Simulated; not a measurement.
# PbF2: one candidate structure

Where does PbF2 go from the start given, quartz type (P3_121, No. 152)?

Method: DFT PBE, scalar-relativistic, plane waves, PAW.

## (1) Starting point

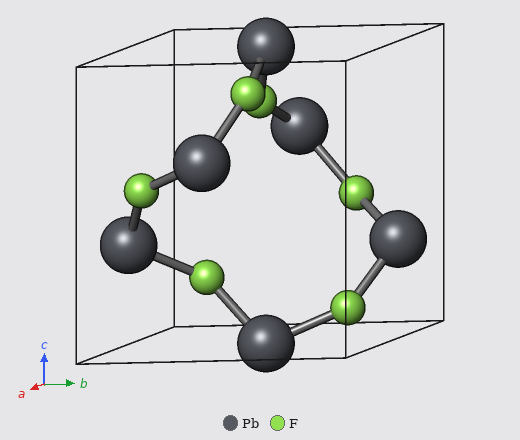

Start, viewed slightly off an axis; lead dark grey, fluorine green. Atoms on the faces are drawn again on the opposite ones.

Structure file:

```
Pb F
1.0
     5.66862    0.00000    0.00000
    -2.83431    4.90917    0.00000
     0.00000    0.00000    6.23629
Pb F
3 6
Direct
  0.46500 0.00000 0.33333
  0.00000 0.46500 0.66667
  0.53500 0.53500 0.00000
  0.41500 0.27200 0.21300
  0.72800 0.14300 0.54633
  0.85700 0.58500 0.87967
  0.27200 0.41500 0.78700
  0.14300 0.72800 0.45367
  0.58500 0.85700 0.12033
```

## (2) A first look at the start

input.yaml reads:

```yaml
crystal:
  lattice:
    - [5.6686197953, 0.0, 0.0]
    - [-2.8343098976, 4.9091687471, 0.0]
    - [0.0, 0.0, 6.2362909786]
  atoms:
    - { symbol: Pb, position: [0.465, 0.0, 0.3333333333] }
    - { symbol: Pb, position: [0.0, 0.465, 0.6666666667] }
    - { symbol: Pb, position: [0.535, 0.535, 0.0] }
    - { symbol: F, position: [0.415, 0.272, 0.213] }
    - { symbol: F, position: [0.728, 0.143, 0.5463333333] }
    - { symbol: F, position: [0.857, 0.585, 0.8796666667] }
    - { symbol: F, position: [0.272, 0.415, 0.787] }
    - { symbol: F, position: [0.143, 0.728, 0.4536666667] }
    - { symbol: F, position: [0.585, 0.857, 0.1203333333] }
basis:
  ecutwfc: 420
kpoints:
  mp_grid: { grid: [6, 6, 4] }
hamiltonian:
  xc: pbe
scf:
  occupations: { method: gaussian, width: 0.1 }
  lower_state_search: "off"
output:
  forces: true
  stress: true
  eigenvalues: true
```

On the command line:

```sh
$ dft run input.yaml --threads 1 --pin off --max-ram 2560MiB --backend cpu --events-out ev --progress --plain --runs-dir out
```

Output, shortened:

```text
[...]
SCF converged after 7 iterations
Free energy (F): -40549.513904 eV
[...]
E sigma→0 (E₀):  -40549.513408 eV
Entropy (-TS):   -0.000991 eV (-0.110 meV/atom)
Fermi energy:    9.301571 eV
[...]
--- Forces (eV/Å), atoms counted from 1 ---
  atom   1  Pb    -0.83666841     0.00000000     0.00000000
  atom   2  Pb     0.41833421    -0.72457610    -0.00000000
  atom   3  Pb     0.41833421     0.72457610    -0.00000000
  atom   4  F     -5.48365012     0.12337534     3.32444423
  atom   5  F      2.63497888    -4.81066798     3.32444423
  atom   6  F      2.84867124     4.68729264     3.32444423
  atom   7  F      2.84867124    -4.68729264    -3.32444423
  atom   8  F     -5.48365012    -0.12337534    -3.32444423
[...]
--- Stress (GPa, compression-positive) ---
       75.121583       0.000000      -0.000000
        0.000000      75.121583      -0.000000
       -0.000000      -0.000000      76.873590
  P = ⅓ Tr σ = 75.7056 GPa (757.056 kbar)
--- Band table (eV; the first three rows and the last of 24) ---
[...]
```

Wall time 34 s (1 thread of Arm Neoverse N1, shared host); peak memory 0.43 GiB.

The probe gives pressure 75.7 GPa, largest force 6.41 eV/Å, gap on this mesh 0.10 eV. Stress or forces are large, so a loose relaxation on a coarse mesh comes first.

## (3) Coarse relaxation

Changes to input.yaml since step 2:

```diff
@@ -28 +28,6 @@
   eigenvalues: true
+relax:
+  adjacent_minimum: "off"
+  f_tol: 0.04
+  max_steps: 70
+  cell: { stress_tol: 0.4 }
```

On the command line:

```sh
$ dft run input.yaml --threads 1 --pin off --max-ram 2560MiB --backend cpu --events-out ev --progress --plain --runs-dir out
```

Output:

```text
Warning: RAYON_NUM_THREADS=1 ignored (pool sized by the plan → 1); use --threads N
Engine: dft, aarch64-unknown-linux-gnu
Pseudopotentials: kind: paw
Pseudopotential: Pb, paw, valence charge 14, recommended cutoff 420 eV (normal), Pb.paw
Pseudopotential: F, paw, valence charge 7, recommended cutoff 420 eV (normal), F.paw
Functional definition: PBE
  parameter kappa = 0.804
  parameter beta = 0.06672455060314922
  exchange = pbe_x(kappa = kappa, mu = beta*pi^2/3)
  correlation = pbe_c(beta = beta)
Crystal: 9 atoms, lattice volume = 173.545 Å³
Basis set: ecut = 420 eV, 3393 PW (Γ), exchange–correlation on 80×80×90 points (8 copies of the dense FFT grid, shifted against one another)
Bands: 51, of which v1, the nominal top of the filled ones, is band 42 counted from 1 (41 counted from 0)
Symmetry: 6 space group operations
Space group: P3121 (ITA 152), of the structure as read, at distance tolerance 5.6e-5 Å
k-points: 24 of 144 (time reversal used)
Non-local potential: Pb, projectors of the file, l = 0: 2, l = 1: 2, l = 2: 2, l = 3: 2
Non-local potential: F, projectors of the file, l = 0: 2, l = 1: 2, l = 2: 1
PAW form: soft (Blöchl's): semilocal exchange-correlation on the pseudo side does not see the compensation charge
PAW one-centre angular grid: Pb, 590 points (default); XC on 64 Gauss nodes
PAW one-centre angular grid: F, 110 points (default); XC on 64 Gauss nodes
Initial density: superposition of atomic densities (neutral atoms: chi_scale 0, normalization atom), corrected by the library's trained network
Initial wavefunctions: pseudopotential atomic-orbital guess
Functional: x = pbe(κ = 0.804, μ = 0.2195149727645171), c = pbe(β = 0.06672455060314922)
SCF iter   1: F=—  HF=-40549.505196 eV  |F-HF|=—  |Δ(HF+E_count)|=         —  Δρ=6.38e-3  dr2=4.28e-2  ethr=1.77e-3  ⟨swp⟩=9.0  Hψ=6366  notcnv=0
preconditioner: auto → Resta (q_TF=auto, 2.418 Å⁻¹)  ε∞=3.0  [insulator: Δε(μ)=0.416 eV  Ē_g=18.362 eV  σ=0.100 eV  W_gap=0.53  n_scr=40 (ndim 8)  ℏωp=25.8 eV  f_vac=0.305  D(μ)=0.23/eV (n_scr^D=0)  ε∞_Penn≈3.0]
SCF iter   2: F=—  HF=-40549.505845 eV  |F-HF|=—  |Δ(HF+E_count)|=   6.49e-4  Δρ=3.37e-3  dr2=1.27e-2  ethr=5.10e-5  ⟨swp⟩=2.1  Hψ=2027  notcnv=0  defer=1
preconditioner: auto → none  [metal: Δε(μ)=0.082 eV  Ē_g=18.393 eV  σ=0.100 eV  W_gap=0.40  n_scr=40 (ndim 8)  ℏωp=25.8 eV  f_vac=0.306  D(μ)=0.22/eV (n_scr^D=0)]
SCF iter   3: F=—  HF=-40549.514929 eV  |F-HF|=—  |Δ(HF+E_count)|=   9.08e-3  Δρ=2.53e-3  dr2=7.00e-3  ethr=1.51e-5  ⟨swp⟩=2.9  Hψ=2629  notcnv=0  defer=1
SCF iter   4: F=—  HF=-40549.513280 eV  |F-HF|=—  |Δ(HF+E_count)|=   1.65e-3  Δρ=2.79e-4  dr2=1.48e-4  ethr=8.33e-6  ⟨swp⟩=2.2  Hψ=1992  notcnv=0  defer=1
SCF iter   5: F=—  HF=-40549.513717 eV  |F-HF|=—  |Δ(HF+E_count)|=   4.37e-4  Δρ=9.89e-5  dr2=1.57e-5  ethr=1.76e-7  ⟨swp⟩=3.0  Hψ=2337  notcnv=0  defer=1
SCF iter   6: F=—  HF=-40549.513903 eV  |F-HF|=—  |Δ(HF+E_count)|=   1.86e-4  Δρ=3.08e-5  dr2=1.07e-6  ethr=1.87e-8  ⟨swp⟩=2.0  Hψ=2042  notcnv=0  defer=33
SCF iter   7: F=-40549.513904 eV  HF=-40549.513903 eV  |F-HF|=4.74e-8  |Δ(HF+E_count)|=   1.98e-7  Δρ=8.91e-6  dr2=4.54e-8  ethr=1.19e-10  ⟨swp⟩=12.0  Hψ=8106  notcnv=0
SCF 1 converged in 7 iterations: F = -40549.513904 eV  dr2 = 4.54e-8
relax step   1: F+E_penalty+E_count = -40549.51390351 eV  Δ(F+E_penalty+E_count) = +0.000e0 eV  max|allowed force component| = 5.484e0 eV/Å  Δτ_max = 0.0000 Å  P = +75.706 GPa  Ω = 173.545 Å³  (7 SCF iters, dr2 threshold 1.00e-7 eV, accepted)
[... from here on, the SCF cycles and remarks between the steps are left out, and one step in 2 is shown ...]
relax step   2: F+E_penalty+E_count = -40561.73059545 eV  Δ(F+E_penalty+E_count) = -1.222e1 eV  max|allowed force component| = 3.432e0 eV/Å  Δτ_max = 0.0992 Å  P = +38.011 GPa  Ω = 199.943 Å³  energy of the carried Pulay correction = -5.386e-2 eV  (7 SCF iters, dr2 threshold 9.00e-7 eV, accepted)
relax step   4: F+E_penalty+E_count = -40570.64177012 eV  Δ(F+E_penalty+E_count) = -1.967e0 eV  max|allowed force component| = 4.993e-1 eV/Å  Δτ_max = 0.1945 Å  P = +1.998 GPa  Ω = 228.112 Å³  energy of the carried Pulay correction = -1.036e-1 eV  (7 SCF iters, dr2 threshold 9.00e-7 eV, accepted)
relax step   6: F+E_penalty+E_count = -40571.68227565 eV  Δ(F+E_penalty+E_count) = -4.465e-1 eV  max|allowed force component| = 2.044e-1 eV/Å  Δτ_max = 0.2000 Å  P = -1.046 GPa  Ω = 211.189 Å³  energy of the carried Pulay correction = -7.457e-2 eV  (7 SCF iters, dr2 threshold 9.00e-7 eV, accepted)
relax step   8: F+E_penalty+E_count = -40572.16896520 eV  Δ(F+E_penalty+E_count) = -1.902e-1 eV  max|allowed force component| = 4.778e-1 eV/Å  Δτ_max = 0.1946 Å  P = -1.442 GPa  Ω = 184.622 Å³  energy of the carried Pulay correction = -2.356e-2 eV  (7 SCF iters, dr2 threshold 9.00e-7 eV, accepted)
relax step  10: F+E_penalty+E_count = -40572.46048522 eV  Δ(F+E_penalty+E_count) = -1.419e-1 eV  max|allowed force component| = 9.550e-2 eV/Å  Δτ_max = 0.0906 Å  P = +0.725 GPa  Ω = 162.934 Å³  energy of the carried Pulay correction = +2.403e-2 eV  (6 SCF iters, dr2 threshold 9.00e-7 eV, accepted)
relax step  12: F+E_penalty+E_count = -40572.62954663 eV  Δ(F+E_penalty+E_count) = -5.581e-2 eV  max|allowed force component| = 1.708e-1 eV/Å  Δτ_max = 0.0609 Å  P = +0.610 GPa  Ω = 155.115 Å³  energy of the carried Pulay correction = +4.272e-2 eV  (6 SCF iters, dr2 threshold 9.00e-7 eV, accepted)
relax step  14: F+E_penalty+E_count = -40572.30971601 eV  Δ(F+E_penalty+E_count) = +3.354e-1 eV  max|allowed force component| = 5.542e-1 eV/Å  Δτ_max = 0.1359 Å  P = +2.765 GPa  Ω = 151.055 Å³  energy of the carried Pulay correction = +5.279e-2 eV  (7 SCF iters, dr2 threshold 9.00e-7 eV, rejected (line search))
relax step  16: F+E_penalty+E_count = -40572.65501358 eV  Δ(F+E_penalty+E_count) = -2.666e-3 eV  max|allowed force component| = 2.909e-3 eV/Å  Δτ_max = 0.0178 Å  P = +0.036 GPa  Ω = 154.707 Å³  energy of the carried Pulay correction = +4.372e-2 eV  (6 SCF iters, dr2 threshold 5.43e-7 eV, accepted)
relax step  18: F+E_penalty+E_count = -40572.71915290 eV  Δ(F+E_penalty+E_count) = -2.411e-2 eV  max|allowed force component| = 8.276e-3 eV/Å  Δτ_max = 0.0565 Å  P = +0.487 GPa  Ω = 153.657 Å³  energy of the carried Pulay correction = +3.333e-3 eV  (6 SCF iters, dr2 threshold 9.00e-7 eV, accepted)
relax step  20: F+E_penalty+E_count = -40572.72211756 eV  Δ(F+E_penalty+E_count) = -2.572e-3 eV  max|allowed force component| = 2.617e-2 eV/Å  Δτ_max = 0.0221 Å  P = +0.027 GPa  Ω = 154.431 Å³  energy of the carried Pulay correction = +1.199e-3 eV  (7 SCF iters, accepted)
relax step  22: F+E_penalty+E_count = -40572.74654842 eV  Δ(F+E_penalty+E_count) = -2.226e-2 eV  max|allowed force component| = 8.727e-3 eV/Å  Δτ_max = 0.0000 Å  P = +0.364 GPa  Ω = 154.228 Å³  stress off target by 6.25e-1 GPa  SCF on the basis re-selected at this cell (its energy is not comparable with the rows above)  (5 SCF iters)
relax step  24: F+E_penalty+E_count = -40572.79072005 eV  Δ(F+E_penalty+E_count) = -2.222e-2 eV  max|allowed force component| = 1.386e-1 eV/Å  Δτ_max = 0.0786 Å  P = +0.164 GPa  Ω = 157.665 Å³  energy of the carried Pulay correction = -9.080e-3 eV  (6 SCF iters, dr2 threshold 9.00e-7 eV, accepted)
relax step  26: F+E_penalty+E_count = -40572.79994239 eV  Δ(F+E_penalty+E_count) = -9.222e-3 eV  max|allowed force component| = 4.351e-2 eV/Å  Δτ_max = 0.0531 Å  P = +0.283 GPa  Ω = 160.290 Å³  energy of the carried Pulay correction = -1.624e-2 eV  (9 SCF iters, accepted)
relax step  28: F+E_penalty+E_count = -40572.89918752 eV  Δ(F+E_penalty+E_count) = -9.659e-2 eV  max|allowed force component| = 2.836e-3 eV/Å  Δτ_max = 0.0000 Å  P = +0.943 GPa  Ω = 160.486 Å³  stress off target by 1.46e0 GPa  SCF on the basis re-selected at this cell (its energy is not comparable with the rows above)  (6 SCF iters)
relax step  30: F+E_penalty+E_count = -40572.93891638 eV  Δ(F+E_penalty+E_count) = +1.803e-2 eV  max|allowed force component| = 6.825e-2 eV/Å  Δτ_max = 0.1090 Å  P = +0.173 GPa  Ω = 173.136 Å³  energy of the carried Pulay correction = -3.493e-2 eV  (7 SCF iters, dr2 threshold 6.33e-7 eV, accepted)
relax step  32: F+E_penalty+E_count = -40573.03811274 eV  Δ(F+E_penalty+E_count) = -7.163e-2 eV  max|allowed force component| = 2.010e-2 eV/Å  Δτ_max = 0.0000 Å  P = +0.649 GPa  Ω = 170.351 Å³  stress off target by 1.02e0 GPa  SCF on the basis re-selected at this cell (its energy is not comparable with the rows above)  (6 SCF iters)
relax step  34: F+E_penalty+E_count = -40573.05733640 eV  Δ(F+E_penalty+E_count) = +3.181e-4 eV  max|allowed force component| = 2.612e-2 eV/Å  Δτ_max = 0.0481 Å  P = -0.045 GPa  Ω = 180.666 Å³  energy of the carried Pulay correction = -3.607e-2 eV  (7 SCF iters, dr2 threshold 9.00e-7 eV, accepted)
relax step  36: F+E_penalty+E_count = -40573.08767472 eV  Δ(F+E_penalty+E_count) = +2.997e-2 eV  max|allowed force component| = 1.331e-1 eV/Å  Δτ_max = 0.0846 Å  P = -0.010 GPa  Ω = 185.201 Å³  energy of the carried Pulay correction = -1.303e-2 eV  (7 SCF iters, dr2 threshold 4.79e-7 eV, rejected (line search))
relax step  38: F+E_penalty+E_count = -40573.12822767 eV  Δ(F+E_penalty+E_count) = -8.153e-3 eV  max|allowed force component| = 9.623e-3 eV/Å  Δτ_max = 0.0000 Å  P = +0.062 GPa  Ω = 183.221 Å³  stress off target by 2.09e-1 GPa  SCF on the basis re-selected at this cell (its energy is not comparable with the rows above)  (4 SCF iters)
[... 1 line left out ...]
SCF converged after 4 iterations
Free energy (F): -40573.128228 eV
Harris-Foulkes:  -40573.128228 eV  (|F-HF|=2.01e-9)
Internal energy: -40573.128228 eV  (E = F + TS)
E sigma→0 (E₀):  -40573.128228 eV
Fermi energy:    5.360543 eV
--- Per-component energies (eV) ---
  E_band       = -516.279796
  E_kinetic    = 2092.053294
  E_local      = -8116.633931  (includes V_loc(G=0)·N_el)
  E_nonlocal   = 1490.911345
  E_hartree    = 3203.918064
  E_xc         = -1142.848609
  E_vxc        = -1011.737633  (∫ρ·V_xc dr)
  E_paw        = -32406.940236  (= ΣΔE_a)
  E_vpaw       = -1378.720627  (= ΣTr[D̂ρ^β])
  E_aug_tail   = 0.012446  (compensation charges beyond the density's cutoff)
  E_ewald      = -5693.600601
  E_smearing   = -0.000000  (= −TS)
  E_closure    = 0.000000  (closes the sum)
  Σ components = -40573.128228   (vs F -40573.128228, Δ=0.00e0)
--- Forces (eV/Å), atoms counted from 1 ---
  atom   1  Pb     0.00089574    -0.00000000     0.00000000
  atom   2  Pb    -0.00044787     0.00077573     0.00000000
  atom   3  Pb    -0.00044787    -0.00077573     0.00000000
  atom   4  F     -0.00309409     0.00326185    -0.00962277
  atom   5  F     -0.00127780    -0.00431049    -0.00962277
  atom   6  F      0.00437189     0.00104864    -0.00962277
  atom   7  F      0.00437189    -0.00104864     0.00962277
  atom   8  F     -0.00309409    -0.00326185     0.00962277
  atom   9  F     -0.00127780     0.00431049     0.00962277
  max |Σ_I F_I| component: 1.21e-17 eV/Å
--- Stress (GPa, compression-positive) ---
        0.197190      -0.000000      -0.000000
       -0.000000       0.197190       0.000000
       -0.000000       0.000000      -0.209253
  P = ⅓ Tr σ = 0.0617 GPa (0.617 kbar)
--- Band table (eV; the first three rows and the last of 24) ---
[... 4 lines left out ...]
--- Relaxed structure (32 steps of the walk, 29 accepted, 6 SCFs on fresh bases) ---
  F+E_penalty+E_count = -40573.12822767 eV   max|allowed force component| = 9.623e-3 eV/Å   (the final SCF, on the basis selected at the relaxed cell)
  cell:  # Å, volume = 183.2212 Å³
    - [7.3443927082912195, -3.740137328503321e-11, 6.289566293519468e-17]
    - [-3.672196354113219, 6.360430660768091, -7.912986256651201e-18]
    - [6.919420767695546e-17, 2.9897147649765944e-17, 3.922233138719321]
  atoms:
    - { symbol: Pb, position: [0.40236607429148885, 2.9110112275682306e-18, 0.3333333333333333] }
    - { symbol: Pb, position: [-7.847740660073005e-18, 0.4023660742914888, 0.6666666666666669] }
    - { symbol: Pb, position: [0.5976339257085113, 0.5976339257085114, -2.582255606007036e-18] }
    - { symbol: F, position: [0.23608234440804202, 0.4333309688328211, 0.18029813399797145] }
    - { symbol: F, position: [0.5666690311671786, -0.19724862442477903, 0.5136314673313047] }
    - { symbol: F, position: [1.1972486244247786, 0.7639176555919576, 0.8469648006646383] }
    - { symbol: F, position: [0.43333096883282124, 0.23608234440804227, 0.8197018660020287] }
    - { symbol: F, position: [-0.19724862442477886, 0.566669031167179, 0.4863685326686954] }
    - { symbol: F, position: [0.7639176555919581, 1.1972486244247795, 0.15303519933536194] }
```

Wall time 24 min (1 thread of Arm Neoverse N1, shared host); peak memory 0.55 GiB.

Step by step:

```
step  energy from step 1 (eV/cell)  largest force component (eV/Å)  pressure (GPa)  volume (Å³)
   1                        0.0000                          5.4836           75.71       173.54
   2                      -12.2167                          3.4320           38.01       199.94
   3                      -19.1605                          1.5684           12.83       221.36
   4                      -21.1279                          0.4993            2.00       228.11
   5                      -21.7218                          0.3372           -1.40       224.03
   6                      -22.1684                          0.2044           -1.05       211.19
   7                      -22.4649                          0.1612           -1.55       202.11
   8                      -22.6551                          0.4778           -1.44       184.62
   9                      -22.8046                          0.3648           -0.27       172.94
  10                      -22.9466                          0.0955            0.72       162.93
  11                      -23.0598                          0.0786            0.13       160.81
  12                      -23.1156                          0.1708            0.61       155.12
  13                      -23.1312                          0.0716           -0.85       155.50
  14                      -22.7958                          0.5542            2.76       151.06
  15                      -23.1384                          0.0932            0.31       154.13
  16                      -23.1411                          0.0029            0.04       154.71
  17                      -23.1811                          0.0021            0.48       154.71
  18                      -23.2052                          0.0083            0.49       153.66
  19                      -23.2056                          0.0177           -0.02       154.75
  20                      -23.2082                          0.0262            0.03       154.43
  21                      -23.2104                          0.0091            0.14       154.23
  22                      -23.2326                          0.0087            0.36       154.23
  23                      -23.2546                          0.1245            1.75       153.64
  24                      -23.2768                          0.1386            0.16       157.66
  25                      -23.0969                          0.4692            0.00       164.84
  26                      -23.2860                          0.0435            0.28       160.29
  27                      -23.2887                          0.0045            0.01       160.49
  28                      -23.3853                          0.0028            0.94       160.49
  29                      -23.4430                          0.0519            0.27       166.47
  30                      -23.4250                          0.0682            0.17       173.14
  31                      -23.4526                          0.0211           -0.05       170.35
  32                      -23.5242                          0.0201            0.65       170.35
  33                      -23.5438                          0.0342           -0.30       178.00
  34                      -23.5434                          0.0261           -0.04       180.67
  35                      -23.6037                          0.0270            0.23       180.67
  36                      -23.5738                          0.1331           -0.01       185.20
  37                      -23.6062                          0.0096            0.03       183.22
  38                      -23.6143                          0.0096            0.06       183.22
```

Step 1 is the start. Steps 17, 22, 28, 32, 35, 38 each repeat the geometry before them on a plane-wave basis chosen anew, so the energy can jump there without any move. Steps 14, 25, 36 were tried and not accepted. The walk judges its steps with a correction for the finite basis (Pulay term) that this column leaves out, so accepted steps can climb here and lower ones be refused.

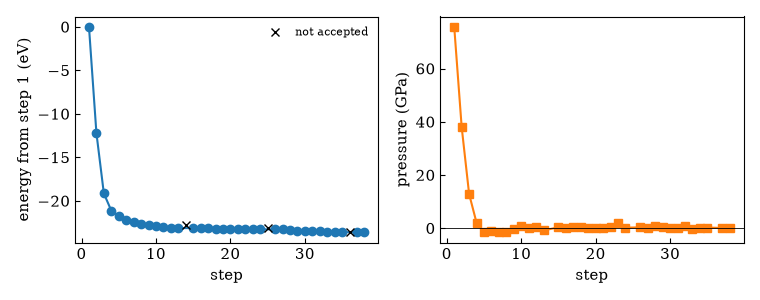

Energy and pressure along the relaxation.

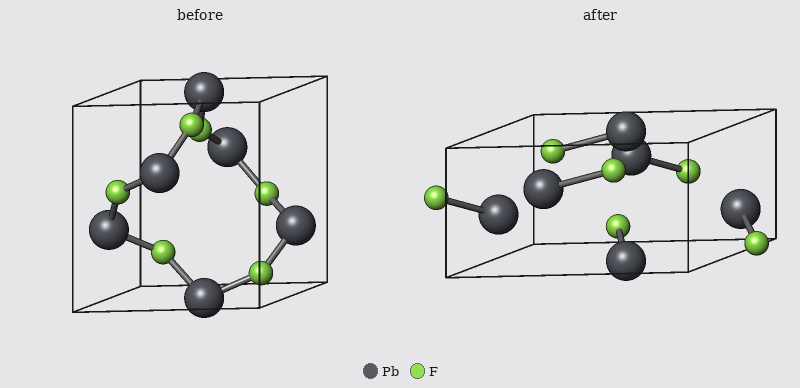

Before and after, at one scale.

|  | before | after | change |
| --- | --- | --- | --- |
| a (Å) | 5.669 | 7.344 | +29.6 % |
| b (Å) | 5.669 | 7.344 | +29.6 % |
| c (Å) | 6.236 | 3.922 | -37.1 % |
| volume (Å³/atom) | 19.28 | 20.36 | +5.6 % |
| shortest distance (Å) | 1.854 | 2.409 | +30.0 % |
| space group (0.01 Å) | P3_121 | P3_121 | same |

Forces and stress were held to the start's 6 operations: a distortion of lower symmetry was not tested.

[end of part 1 of 3]
